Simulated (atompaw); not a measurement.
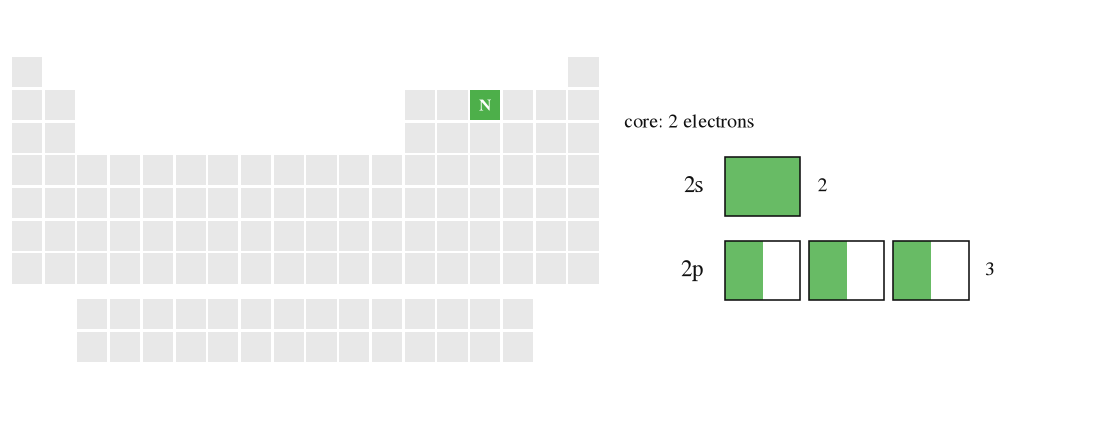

Fig. 1: Left, the place of nitrogen in the periodic table; right, the valence shells of the reference configuration: a box for each of the 2l + 1 orbitals, shaded by the share of the shell that is filled, with the electron count at the right.

**N: pseudopotential generation**

System: nitrogen (N, Z = 7), core [He], reference valence 2s2 2p3, valence charge 5.
Method: PAW (atompaw) potential, PBE, scalar-relativistic, made with atompaw 4.2.0.5.

**The input**
```
N 7
GGA-PBE scalarrelativistic loggrid 1500 logderivrange -3 5 201
2 2 0 0 0 0
2 1 3
0 0 0
c
v
v
2
1.60 1.20 1.45 1.05
y
1.3
n
y
0.25
n
y
0.15
y
1.6
n
bloechl besselshape
3 0 vpsmatchnc
```

The lines that ask for output files, and the closing END, are left off the end of the input.

Hardware: 1 CPU thread, shared host.

Run as:
```bash
atompaw < N.input > N.log
```

**The program's output**
```
 Completed calculations for N (AE)

 Exchange-correlation type: GGA, Perdew-Burke-Ernzerhof

 Radial integration grid is logarithmic
 r0 =   1.0695298E-03 h =   7.4867086E-03   n =      1500 rmax =   8.0000000E+01

 Scalar relativistic calculation

 AEatom converged in  28 iterations
   nz     =   7.00
   delta  =       6.724065162209E-17

 All Electron Orbital energies:
  n  l      occupancy      energy
  1  0      2.0000000E+00 -2.8276448E+01
  2  0      2.0000000E+00 -1.3658137E+00
  2  1      3.0000000E+00 -5.2109561E-01

 Total energy
   Total                    :     -108.90608090310923

 ---
 Completed calculations for N (SC)

 Exchange-correlation type: GGA, Perdew-Burke-Ernzerhof

 Radial integration grid is logarithmic
 r0 =   1.0695298E-03 h =   7.4867086E-03   n =      1500 rmax =   8.0000000E+01

 Scalar relativistic calculation

 SCatom converged in   1 iterations
   nz     =   7.00
   delta  =       8.403900824491E-17

 Valence Electron Orbital energies:
  n  l      occupancy      energy
   2  0      2.0000000E+00 -1.3658137E+00
   2  1      3.0000000E+00 -5.2109561E-01

 Total energy
   Total                    :     -108.90608090143520
   Valence                  :      -27.60714348542916

 PAW parameters:
       lmax =            2
         rc =    1.6053023115713025
        irc =          978
   rc_shape =    1.2075552831176508
    rc_vloc =    1.4563259281484151
    rc_core =    1.0551778726505201
   Vloc: VPS match (norm-conservation) with l= 3;e=   0.0000E+00
   Projector type: Bloechl + Gram-Schmidt ortho.
   Bessel compensation charge shape zeroed at   1.2076E+00

 Number of basis functions     6
 No.   n  nodes  l      Energy         Cp coeff         Occ
  1    2    1    0   -0.1365814E+01 -0.6602371E+01  0.2000000E+01
  2  999    2    0    0.1300000E+01 -0.8482728E+01  0.0000000E+00
  3    2    0    1   -0.5210956E+00  0.2595816E+01  0.3000000E+01
  4  999    1    1    0.2500000E+00  0.4094753E+02  0.0000000E+00
  5  999    0    2    0.1500000E+00  0.1793107E+00  0.0000000E+00
  6  999    1    2    0.1600000E+01  0.4996227E+02  0.0000000E+00

 Eigenvalues of overlap operator (in the basis of projectors):
    1       -9.57309712E-02
    2        2.86947262E-02
    3        3.83206310E-02
    4        9.23787119E-01
    5        2.14602689E+00
    6        8.22277853E+00

The overlap operator has at least one negative eigenvalue!
It might be not positive definite...
Program is stopping.
This probably means that your projectors are too similar
or that your PAW basis is incomplete.
Advice: try to change your input parameters (f.i. : reference energies).
```

**Outcome**

- outcome: ended with an error
- wall time: 2.1 s

**What went wrong**

The generator stopped with the message “atompaw: The overlap operator has at least one negative eigenvalue!”. In words: the overlap operator built from these waves and projectors is not positive definite.
